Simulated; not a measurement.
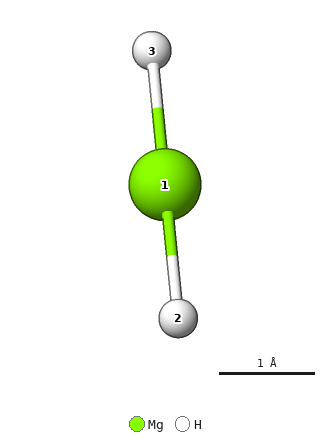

The structure as given in the input (ball-and-stick view, seen at an oblique angle; atoms are numbered from 1 in the order of the input). Sticks mark near contacts.

# MgH2: molecular dynamics (part 1 of 5)

- system: MgH2, SMILES [MgH2]
- method: RKS PBE0-D4/6-31G*

It belongs to a series of runs on one base structure; here: dynamics from the start. Figures and captions count atoms from 1; the log counts them from 0 in places.

What the program printed:
```
Engine: dft, x86_64-unknown-linux-gnu
Functional definition: PBE0
  parameter a = 0.25
  parameter kappa = 0.804
  parameter beta = 0.06672455060314922
  exchange = (1 - a)*pbe_x(kappa = kappa, mu = beta*pi^2/3) + a*exact_x
  correlation = pbe_c(beta = beta)
232 factors; integrals over basis functions are off by at most 2.1e-4 eV
mean field evaluation 1: about -5471.9050 eV, gradient 1.0e1 eV
mean field evaluation 2: about -5472.3165 eV, gradient 3.8e0 eV
mean field evaluation 4: about -5472.3950 eV, gradient 1.8e-1 eV
mean field evaluation 8: about -5472.4056 eV, gradient 8.3e-4 eV
mean field -5472.40556337 eV, -201.1071951242 hartree, gradient 4.2e-5 eV, S^2 0.000000; 0 other end points of the search recorded, 0 dependent functions left out
the calculation of the forces begins
reference -5472.40559726 eV, -201.1071963696 hartree; 7, 7 occupied and 16, 16 virtual orbitals, 232 factors
md step     0: t =     0.00 fs  T =    66.7 K (target 100.0 K)  F+E_penalty+E_count = -5472.42968340 eV  E_kin = 0.025852 eV  (20 SCF iters)
these checks for a lower state are left out or cut short: starts, cluster_reference, orbital_swaps, neighbouring_geometries, increment
232 factors; integrals over basis functions are off by at most 2.1e-4 eV
mean field evaluation 16: about -5472.4044 eV, gradient 2.8e-4 eV
mean field -5472.40438928 eV, -201.1071519772 hartree, gradient 8.9e-6 eV, S^2 0.000000; 0 other end points of the search recorded, 0 dependent functions left out
the calculation of the forces begins
reference -5472.40442317 eV, -201.1071532227 hartree; 7, 7 occupied and 16, 16 virtual orbitals, 232 factors
md step     1: t =     1.00 fs  T =    62.7 K (target 100.0 K)  F+E_penalty+E_count = -5472.42855581 eV  E_kin = 0.024331 eV  (18 SCF iters, 15 dispersion substeps)
[... from here on the SCF iterations and repeated set-up lines of each step are left out, up to the last step ...]
md step     2: t =     2.00 fs  T =    56.2 K (target 100.0 K)  F+E_penalty+E_count = -5472.42535894 eV  E_kin = 0.021777 eV  (17 SCF iters, 15 dispersion substeps)
md step     3: t =     3.00 fs  T =    43.9 K (target 100.0 K)  F+E_penalty+E_count = -5472.42119474 eV  E_kin = 0.017026 eV  (17 SCF iters, 15 dispersion substeps)
md step     4: t =     4.00 fs  T =    35.5 K (target 100.0 K)  F+E_penalty+E_count = -5472.41761411 eV  E_kin = 0.013748 eV  (17 SCF iters, 15 dispersion substeps)
md step     5: t =     5.00 fs  T =    32.7 K (target 100.0 K)  F+E_penalty+E_count = -5472.41557935 eV  E_kin = 0.012668 eV  (16 SCF iters, 15 dispersion substeps)
md step     6: t =     6.00 fs  T =    33.9 K (target 100.0 K)  F+E_penalty+E_count = -5472.41531837 eV  E_kin = 0.013147 eV  (18 SCF iters, 15 dispersion substeps)
md step     7: t =     7.00 fs  T =    37.2 K (target 100.0 K)  F+E_penalty+E_count = -5472.41656080 eV  E_kin = 0.014429 eV  (18 SCF iters, 15 dispersion substeps)
md step     8: t =     8.00 fs  T =    41.8 K (target 100.0 K)  F+E_penalty+E_count = -5472.41860298 eV  E_kin = 0.016227 eV  (17 SCF iters, 15 dispersion substeps)
md step     9: t =     9.00 fs  T =    45.9 K (target 100.0 K)  F+E_penalty+E_count = -5472.42041175 eV  E_kin = 0.017810 eV  (17 SCF iters, 15 dispersion substeps)
md step    10: t =    10.00 fs  T =    45.1 K (target 100.0 K)  F+E_penalty+E_count = -5472.42086923 eV  E_kin = 0.017496 eV  (18 SCF iters, 15 dispersion substeps)
md step    11: t =    11.00 fs  T =    44.3 K (target 100.0 K)  F+E_penalty+E_count = -5472.41944616 eV  E_kin = 0.017184 eV  (17 SCF iters, 15 dispersion substeps)
md step    12: t =    12.00 fs  T =    40.1 K (target 100.0 K)  F+E_penalty+E_count = -5472.41614900 eV  E_kin = 0.015541 eV  (18 SCF iters, 15 dispersion substeps)
md step    13: t =    13.00 fs  T =    27.8 K (target 100.0 K)  F+E_penalty+E_count = -5472.41164867 eV  E_kin = 0.010786 eV  (17 SCF iters, 15 dispersion substeps)
md step    14: t =    14.00 fs  T =    18.2 K (target 100.0 K)  F+E_penalty+E_count = -5472.40699218 eV  E_kin = 0.007058 eV  (18 SCF iters, 15 dispersion substeps)
md step    15: t =    15.00 fs  T =     8.7 K (target 100.0 K)  F+E_penalty+E_count = -5472.40337491 eV  E_kin = 0.003360 eV  (17 SCF iters, 15 dispersion substeps)
md step    16: t =    16.00 fs  T =     4.9 K (target 100.0 K)  F+E_penalty+E_count = -5472.40203371 eV  E_kin = 0.001890 eV  (14 SCF iters, 15 dispersion substeps)
md step    17: t =    17.00 fs  T =     8.1 K (target 100.0 K)  F+E_penalty+E_count = -5472.40318148 eV  E_kin = 0.003158 eV  (16 SCF iters, 15 dispersion substeps)
md step    18: t =    18.00 fs  T =    15.9 K (target 100.0 K)  F+E_penalty+E_count = -5472.40610859 eV  E_kin = 0.006159 eV  (18 SCF iters, 15 dispersion substeps)
md step    19: t =    19.00 fs  T =    24.5 K (target 100.0 K)  F+E_penalty+E_count = -5472.40966097 eV  E_kin = 0.009496 eV  (17 SCF iters, 15 dispersion substeps)
md step    20: t =    20.00 fs  T =    30.9 K (target 100.0 K)  F+E_penalty+E_count = -5472.41249017 eV  E_kin = 0.011997 eV  (18 SCF iters, 15 dispersion substeps)
md step    21: t =    21.00 fs  T =    33.6 K (target 100.0 K)  F+E_penalty+E_count = -5472.41366974 eV  E_kin = 0.013032 eV  (17 SCF iters, 15 dispersion substeps)
md step    22: t =    22.00 fs  T =    29.5 K (target 100.0 K)  F+E_penalty+E_count = -5472.41286231 eV  E_kin = 0.011439 eV  (17 SCF iters, 15 dispersion substeps)
md step    23: t =    23.00 fs  T =    24.6 K (target 100.0 K)  F+E_penalty+E_count = -5472.41048206 eV  E_kin = 0.009534 eV  (22 SCF iters, 15 dispersion substeps)
md step    24: t =    24.00 fs  T =    17.1 K (target 100.0 K)  F+E_penalty+E_count = -5472.40763617 eV  E_kin = 0.006649 eV  (17 SCF iters, 15 dispersion substeps)
md step    25: t =    25.00 fs  T =    11.4 K (target 100.0 K)  F+E_penalty+E_count = -5472.40578814 eV  E_kin = 0.004428 eV  (17 SCF iters, 15 dispersion substeps)
md step    26: t =    26.00 fs  T =    11.9 K (target 100.0 K)  F+E_penalty+E_count = -5472.40603069 eV  E_kin = 0.004598 eV  (14 SCF iters, 15 dispersion substeps)
md step    27: t =    27.00 fs  T =    18.8 K (target 100.0 K)  F+E_penalty+E_count = -5472.40857658 eV  E_kin = 0.007292 eV  (17 SCF iters, 15 dispersion substeps)
md step    28: t =    28.00 fs  T =    30.6 K (target 100.0 K)  F+E_penalty+E_count = -5472.41282048 eV  E_kin = 0.011847 eV  (17 SCF iters, 15 dispersion substeps)
md step    29: t =    29.00 fs  T =    41.8 K (target 100.0 K)  F+E_penalty+E_count = -5472.41753219 eV  E_kin = 0.016224 eV  (17 SCF iters, 15 dispersion substeps)
md step    30: t =    30.00 fs  T =    53.2 K (target 100.0 K)  F+E_penalty+E_count = -5472.42138212 eV  E_kin = 0.020615 eV  (18 SCF iters, 15 dispersion substeps)
md step    31: t =    31.00 fs  T =    60.7 K (target 100.0 K)  F+E_penalty+E_count = -5472.42348995 eV  E_kin = 0.023536 eV  (17 SCF iters, 15 dispersion substeps)
md step    32: t =    32.00 fs  T =    61.2 K (target 100.0 K)  F+E_penalty+E_count = -5472.42348544 eV  E_kin = 0.023718 eV  (17 SCF iters, 15 dispersion substeps)
md step    33: t =    33.00 fs  T =    59.6 K (target 100.0 K)  F+E_penalty+E_count = -5472.42172745 eV  E_kin = 0.023126 eV  (17 SCF iters, 15 dispersion substeps)
md step    34: t =    34.00 fs  T =    54.8 K (target 100.0 K)  F+E_penalty+E_count = -5472.41921339 eV  E_kin = 0.021248 eV  (17 SCF iters, 15 dispersion substeps)
md step    35: t =    35.00 fs  T =    45.8 K (target 100.0 K)  F+E_penalty+E_count = -5472.41707734 eV  E_kin = 0.017741 eV  (16 SCF iters, 15 dispersion substeps)
md step    36: t =    36.00 fs  T =    45.3 K (target 100.0 K)  F+E_penalty+E_count = -5472.41649781 eV  E_kin = 0.017547 eV  (16 SCF iters, 15 dispersion substeps)
md step    37: t =    37.00 fs  T =    45.1 K (target 100.0 K)  F+E_penalty+E_count = -5472.41789591 eV  E_kin = 0.017477 eV  (17 SCF iters, 15 dispersion substeps)
md step    38: t =    38.00 fs  T =    50.5 K (target 100.0 K)  F+E_penalty+E_count = -5472.42083247 eV  E_kin = 0.019597 eV  (17 SCF iters, 15 dispersion substeps)
md step    39: t =    39.00 fs  T =    58.0 K (target 100.0 K)  F+E_penalty+E_count = -5472.42449855 eV  E_kin = 0.022487 eV  (16 SCF iters, 15 dispersion substeps)
md step    40: t =    40.00 fs  T =    62.9 K (target 100.0 K)  F+E_penalty+E_count = -5472.42760522 eV  E_kin = 0.024381 eV  (18 SCF iters, 15 dispersion substeps)
md step    41: t =    41.00 fs  T =    65.2 K (target 100.0 K)  F+E_penalty+E_count = -5472.42900960 eV  E_kin = 0.025266 eV  (17 SCF iters, 15 dispersion substeps)
md step    42: t =    42.00 fs  T =    61.9 K (target 100.0 K)  F+E_penalty+E_count = -5472.42811809 eV  E_kin = 0.024011 eV  (17 SCF iters, 15 dispersion substeps)
md step    43: t =    43.00 fs  T =    56.4 K (target 100.0 K)  F+E_penalty+E_count = -5472.42501487 eV  E_kin = 0.021853 eV  (18 SCF iters, 15 dispersion substeps)
md step    44: t =    44.00 fs  T =    43.9 K (target 100.0 K)  F+E_penalty+E_count = -5472.42055002 eV  E_kin = 0.017029 eV  (18 SCF iters, 15 dispersion substeps)
md step    45: t =    45.00 fs  T =    34.5 K (target 100.0 K)  F+E_penalty+E_count = -5472.41614957 eV  E_kin = 0.013388 eV  (16 SCF iters, 15 dispersion substeps)
md step    46: t =    46.00 fs  T =    26.0 K (target 100.0 K)  F+E_penalty+E_count = -5472.41304093 eV  E_kin = 0.010100 eV  (17 SCF iters, 15 dispersion substeps)
md step    47: t =    47.00 fs  T =    23.9 K (target 100.0 K)  F+E_penalty+E_count = -5472.41202738 eV  E_kin = 0.009262 eV  (17 SCF iters, 15 dispersion substeps)
md step    48: t =    48.00 fs  T =    27.6 K (target 100.0 K)  F+E_penalty+E_count = -5472.41319640 eV  E_kin = 0.010713 eV  (17 SCF iters, 15 dispersion substeps)
md step    49: t =    49.00 fs  T =    34.1 K (target 100.0 K)  F+E_penalty+E_count = -5472.41567008 eV  E_kin = 0.013228 eV  (17 SCF iters, 15 dispersion substeps)
md step    50: t =    50.00 fs  T =    39.0 K (target 100.0 K)  F+E_penalty+E_count = -5472.41793534 eV  E_kin = 0.015109 eV  (21 SCF iters, 15 dispersion substeps)
md step    51: t =    51.00 fs  T =    41.9 K (target 100.0 K)  F+E_penalty+E_count = -5472.41897246 eV  E_kin = 0.016236 eV  (18 SCF iters, 15 dispersion substeps)
md step    52: t =    52.00 fs  T =    43.6 K (target 100.0 K)  F+E_penalty+E_count = -5472.41815617 eV  E_kin = 0.016907 eV  (17 SCF iters, 15 dispersion substeps)
md step    53: t =    53.00 fs  T =    35.4 K (target 100.0 K)  F+E_penalty+E_count = -5472.41537220 eV  E_kin = 0.013728 eV  (17 SCF iters, 15 dispersion substeps)
md step    54: t =    54.00 fs  T =    26.3 K (target 100.0 K)  F+E_penalty+E_count = -5472.41129329 eV  E_kin = 0.010213 eV  (17 SCF iters, 15 dispersion substeps)
md step    55: t =    55.00 fs  T =    14.9 K (target 100.0 K)  F+E_penalty+E_count = -5472.40701620 eV  E_kin = 0.005782 eV  (17 SCF iters, 15 dispersion substeps)
md step    56: t =    56.00 fs  T =     5.9 K (target 100.0 K)  F+E_penalty+E_count = -5472.40409361 eV  E_kin = 0.002303 eV  (15 SCF iters, 15 dispersion substeps)
md step    57: t =    57.00 fs  T =     4.3 K (target 100.0 K)  F+E_penalty+E_count = -5472.40350214 eV  E_kin = 0.001655 eV  (14 SCF iters, 15 dispersion substeps)
md step    58: t =    58.00 fs  T =     8.5 K (target 100.0 K)  F+E_penalty+E_count = -5472.40534924 eV  E_kin = 0.003285 eV  (14 SCF iters, 15 dispersion substeps)
md step    59: t =    59.00 fs  T =    18.1 K (target 100.0 K)  F+E_penalty+E_count = -5472.40909323 eV  E_kin = 0.007001 eV  (17 SCF iters, 15 dispersion substeps)
md step    60: t =    60.00 fs  T =    31.0 K (target 100.0 K)  F+E_penalty+E_count = -5472.41364948 eV  E_kin = 0.012006 eV  (17 SCF iters, 15 dispersion substeps)
md step    61: t =    61.00 fs  T =    43.1 K (target 100.0 K)  F+E_penalty+E_count = -5472.41754607 eV  E_kin = 0.016706 eV  (17 SCF iters, 15 dispersion substeps)
md step    62: t =    62.00 fs  T =    47.3 K (target 100.0 K)  F+E_penalty+E_count = -5472.41939477 eV  E_kin = 0.018326 eV  (17 SCF iters, 15 dispersion substeps)
md step    63: t =    63.00 fs  T =    45.7 K (target 100.0 K)  F+E_penalty+E_count = -5472.41876334 eV  E_kin = 0.017739 eV  (17 SCF iters, 15 dispersion substeps)
md step    64: t =    64.00 fs  T =    39.1 K (target 100.0 K)  F+E_penalty+E_count = -5472.41630324 eV  E_kin = 0.015145 eV  (18 SCF iters, 15 dispersion substeps)
md step    65: t =    65.00 fs  T =    30.8 K (target 100.0 K)  F+E_penalty+E_count = -5472.41323400 eV  E_kin = 0.011933 eV  (17 SCF iters, 15 dispersion substeps)
md step    66: t =    66.00 fs  T =    26.7 K (target 100.0 K)  F+E_penalty+E_count = -5472.41108529 eV  E_kin = 0.010353 eV  (17 SCF iters, 15 dispersion substeps)
md step    67: t =    67.00 fs  T =    26.3 K (target 100.0 K)  F+E_penalty+E_count = -5472.41088598 eV  E_kin = 0.010184 eV  (17 SCF iters, 15 dispersion substeps)
md step    68: t =    68.00 fs  T =    30.6 K (target 100.0 K)  F+E_penalty+E_count = -5472.41316519 eV  E_kin = 0.011878 eV  (18 SCF iters, 15 dispersion substeps)
md step    69: t =    69.00 fs  T =    39.3 K (target 100.0 K)  F+E_penalty+E_count = -5472.41758180 eV  E_kin = 0.015221 eV  (17 SCF iters, 15 dispersion substeps)
md step    70: t =    70.00 fs  T =    54.4 K (target 100.0 K)  F+E_penalty+E_count = -5472.42264913 eV  E_kin = 0.021107 eV  (18 SCF iters, 15 dispersion substeps)
md step    71: t =    71.00 fs  T =    65.2 K (target 100.0 K)  F+E_penalty+E_count = -5472.42675040 eV  E_kin = 0.025277 eV  (17 SCF iters, 15 dispersion substeps)
md step    72: t =    72.00 fs  T =    70.8 K (target 100.0 K)  F+E_penalty+E_count = -5472.42859724 eV  E_kin = 0.027439 eV  (17 SCF iters, 15 dispersion substeps)
md step    73: t =    73.00 fs  T =    70.4 K (target 100.0 K)  F+E_penalty+E_count = -5472.42772363 eV  E_kin = 0.027313 eV  (17 SCF iters, 15 dispersion substeps)
md step    74: t =    74.00 fs  T =    66.0 K (target 100.0 K)  F+E_penalty+E_count = -5472.42458000 eV  E_kin = 0.025591 eV  (17 SCF iters, 15 dispersion substeps)
md step    75: t =    75.00 fs  T =    54.7 K (target 100.0 K)  F+E_penalty+E_count = -5472.42046059 eV  E_kin = 0.021212 eV  (20 SCF iters, 15 dispersion substeps)
md step    76: t =    76.00 fs  T =    44.7 K (target 100.0 K)  F+E_penalty+E_count = -5472.41701933 eV  E_kin = 0.017330 eV  (17 SCF iters, 15 dispersion substeps)
md step    77: t =    77.00 fs  T =    38.3 K (target 100.0 K)  F+E_penalty+E_count = -5472.41531681 eV  E_kin = 0.014850 eV  (16 SCF iters, 15 dispersion substeps)
md step    78: t =    78.00 fs  T =    42.8 K (target 100.0 K)  F+E_penalty+E_count = -5472.41597737 eV  E_kin = 0.016580 eV  (17 SCF iters, 15 dispersion substeps)
md step    79: t =    79.00 fs  T =    49.5 K (target 100.0 K)  F+E_penalty+E_count = -5472.41877291 eV  E_kin = 0.019208 eV  (17 SCF iters, 15 dispersion substeps)
md step    80: t =    80.00 fs  T =    58.7 K (target 100.0 K)  F+E_penalty+E_count = -5472.42234031 eV  E_kin = 0.022766 eV  (17 SCF iters, 15 dispersion substeps)
md step    81: t =    81.00 fs  T =    64.9 K (target 100.0 K)  F+E_penalty+E_count = -5472.42501895 eV  E_kin = 0.025152 eV  (17 SCF iters, 15 dispersion substeps)
md step    82: t =    82.00 fs  T =    67.1 K (target 100.0 K)  F+E_penalty+E_count = -5472.42557631 eV  E_kin = 0.026020 eV  (18 SCF iters, 15 dispersion substeps)
md step    83: t =    83.00 fs  T =    65.3 K (target 100.0 K)  F+E_penalty+E_count = -5472.42349660 eV  E_kin = 0.025324 eV  (17 SCF iters, 15 dispersion substeps)
md step    84: t =    84.00 fs  T =    53.9 K (target 100.0 K)  F+E_penalty+E_count = -5472.41913053 eV  E_kin = 0.020910 eV  (18 SCF iters, 15 dispersion substeps)
md step    85: t =    85.00 fs  T =    39.7 K (target 100.0 K)  F+E_penalty+E_count = -5472.41375862 eV  E_kin = 0.015380 eV  (18 SCF iters, 15 dispersion substeps)
md step    86: t =    86.00 fs  T =    24.3 K (target 100.0 K)  F+E_penalty+E_count = -5472.40912315 eV  E_kin = 0.009438 eV  (18 SCF iters, 15 dispersion substeps)
md step    87: t =    87.00 fs  T =    17.3 K (target 100.0 K)  F+E_penalty+E_count = -5472.40667597 eV  E_kin = 0.006726 eV  (17 SCF iters, 15 dispersion substeps)
md step    88: t =    88.00 fs  T =    16.4 K (target 100.0 K)  F+E_penalty+E_count = -5472.40694886 eV  E_kin = 0.006343 eV  (14 SCF iters, 15 dispersion substeps)
md step    89: t =    89.00 fs  T =    23.4 K (target 100.0 K)  F+E_penalty+E_count = -5472.40956500 eV  E_kin = 0.009062 eV  (17 SCF iters, 15 dispersion substeps)
md step    90: t =    90.00 fs  T =    29.5 K (target 100.0 K)  F+E_penalty+E_count = -5472.41303104 eV  E_kin = 0.011455 eV  (17 SCF iters, 15 dispersion substeps)
md step    91: t =    91.00 fs  T =    36.6 K (target 100.0 K)  F+E_penalty+E_count = -5472.41598831 eV  E_kin = 0.014174 eV  (17 SCF iters, 15 dispersion substeps)
md step    92: t =    92.00 fs  T =    41.3 K (target 100.0 K)  F+E_penalty+E_count = -5472.41736747 eV  E_kin = 0.016013 eV  (17 SCF iters, 15 dispersion substeps)
md step    93: t =    93.00 fs  T =    40.9 K (target 100.0 K)  F+E_penalty+E_count = -5472.41665122 eV  E_kin = 0.015848 eV  (17 SCF iters, 15 dispersion substeps)
md step    94: t =    94.00 fs  T =    36.2 K (target 100.0 K)  F+E_penalty+E_count = -5472.41411037 eV  E_kin = 0.014047 eV  (17 SCF iters, 15 dispersion substeps)
md step    95: t =    95.00 fs  T =    25.3 K (target 100.0 K)  F+E_penalty+E_count = -5472.41061685 eV  E_kin = 0.009826 eV  (18 SCF iters, 15 dispersion substeps)
md step    96: t =    96.00 fs  T =    19.0 K (target 100.0 K)  F+E_penalty+E_count = -5472.40761164 eV  E_kin = 0.007383 eV  (17 SCF iters, 15 dispersion substeps)
md step    97: t =    97.00 fs  T =    15.2 K (target 100.0 K)  F+E_penalty+E_count = -5472.40628108 eV  E_kin = 0.005902 eV  (14 SCF iters, 15 dispersion substeps)
md step    98: t =    98.00 fs  T =    15.7 K (target 100.0 K)  F+E_penalty+E_count = -5472.40702033 eV  E_kin = 0.006107 eV  (14 SCF iters, 15 dispersion substeps)
md step    99: t =    99.00 fs  T =    23.4 K (target 100.0 K)  F+E_penalty+E_count = -5472.40985519 eV  E_kin = 0.009069 eV  (21 SCF iters, 15 dispersion substeps)
md step   100: t =   100.00 fs  T =    33.6 K (target 100.0 K)  F+E_penalty+E_count = -5472.41433830 eV  E_kin = 0.013022 eV  (17 SCF iters, 15 dispersion substeps)
md step   101: t =   101.00 fs  T =    43.0 K (target 99.8 K)  F+E_penalty+E_count = -5472.41915913 eV  E_kin = 0.016664 eV  (17 SCF iters, 15 dispersion substeps)
md step   102: t =   102.00 fs  T =    53.8 K (target 99.5 K)  F+E_penalty+E_count = -5472.42302519 eV  E_kin = 0.020875 eV  (17 SCF iters, 15 dispersion substeps)
md step   103: t =   103.00 fs  T =    57.9 K (target 99.2 K)  F+E_penalty+E_count = -5472.42489845 eV  E_kin = 0.022434 eV  (17 SCF iters, 15 dispersion substeps)
md step   104: t =   104.00 fs  T =    59.6 K (target 99.0 K)  F+E_penalty+E_count = -5472.42447120 eV  E_kin = 0.023121 eV  (17 SCF iters, 15 dispersion substeps)
md step   105: t =   105.00 fs  T =    54.2 K (target 98.7 K)  F+E_penalty+E_count = -5472.42232753 eV  E_kin = 0.021024 eV  (18 SCF iters, 15 dispersion substeps)
md step   106: t =   106.00 fs  T =    46.2 K (target 98.3 K)  F+E_penalty+E_count = -5472.41957487 eV  E_kin = 0.017903 eV  (17 SCF iters, 15 dispersion substeps)
md step   107: t =   107.00 fs  T =    40.9 K (target 98.0 K)  F+E_penalty+E_count = -5472.41745506 eV  E_kin = 0.015844 eV  (16 SCF iters, 15 dispersion substeps)
md step   108: t =   108.00 fs  T =    39.8 K (target 97.8 K)  F+E_penalty+E_count = -5472.41697283 eV  E_kin = 0.015449 eV  (17 SCF iters, 15 dispersion substeps)
md step   109: t =   109.00 fs  T =    44.9 K (target 97.5 K)  F+E_penalty+E_count = -5472.41843606 eV  E_kin = 0.017416 eV  (15 SCF iters, 15 dispersion substeps)
md step   110: t =   110.00 fs  T =    49.3 K (target 97.2 K)  F+E_penalty+E_count = -5472.42125910 eV  E_kin = 0.019131 eV  (15 SCF iters, 15 dispersion substeps)
md step   111: t =   111.00 fs  T =    54.7 K (target 96.8 K)  F+E_penalty+E_count = -5472.42439500 eV  E_kin = 0.021202 eV  (17 SCF iters, 15 dispersion substeps)
md step   112: t =   112.00 fs  T =    59.9 K (target 96.5 K)  F+E_penalty+E_count = -5472.42683803 eV  E_kin = 0.023243 eV  (17 SCF iters, 15 dispersion substeps)
md step   113: t =   113.00 fs  T =    63.2 K (target 96.2 K)  F+E_penalty+E_count = -5472.42786114 eV  E_kin = 0.024498 eV  (17 SCF iters, 15 dispersion substeps)
md step   114: t =   114.00 fs  T =    65.9 K (target 96.0 K)  F+E_penalty+E_count = -5472.42700783 eV  E_kin = 0.025548 eV  (18 SCF iters, 15 dispersion substeps)
md step   115: t =   115.00 fs  T =    58.9 K (target 95.7 K)  F+E_penalty+E_count = -5472.42434647 eV  E_kin = 0.022857 eV  (17 SCF iters, 15 dispersion substeps)
md step   116: t =   116.00 fs  T =    48.3 K (target 95.3 K)  F+E_penalty+E_count = -5472.42068459 eV  E_kin = 0.018742 eV  (18 SCF iters, 15 dispersion substeps)
md step   117: t =   117.00 fs  T =    38.5 K (target 95.0 K)  F+E_penalty+E_count = -5472.41721842 eV  E_kin = 0.014948 eV  (17 SCF iters, 15 dispersion substeps)
md step   118: t =   118.00 fs  T =    33.8 K (target 94.8 K)  F+E_penalty+E_count = -5472.41504602 eV  E_kin = 0.013116 eV  (18 SCF iters, 15 dispersion substeps)
md step   119: t =   119.00 fs  T =    33.5 K (target 94.5 K)  F+E_penalty+E_count = -5472.41461749 eV  E_kin = 0.013008 eV  (16 SCF iters, 15 dispersion substeps)
md step   120: t =   120.00 fs  T =    35.8 K (target 94.2 K)  F+E_penalty+E_count = -5472.41575303 eV  E_kin = 0.013883 eV  (16 SCF iters, 15 dispersion substeps)
md step   121: t =   121.00 fs  T =    38.7 K (target 93.8 K)  F+E_penalty+E_count = -5472.41769497 eV  E_kin = 0.015023 eV  (17 SCF iters, 15 dispersion substeps)
```

Run time: the PBE0-D4/6-31G* dynamics run behind this (3 atoms in its input) took 90 s of wall time on one thread (processor not recorded). Command: `dft run input.yaml --threads 1 --pin off --max-ram 2048MiB --backend cpu --events-out ev --progress --plain --runs-dir out`. The program was a development build.
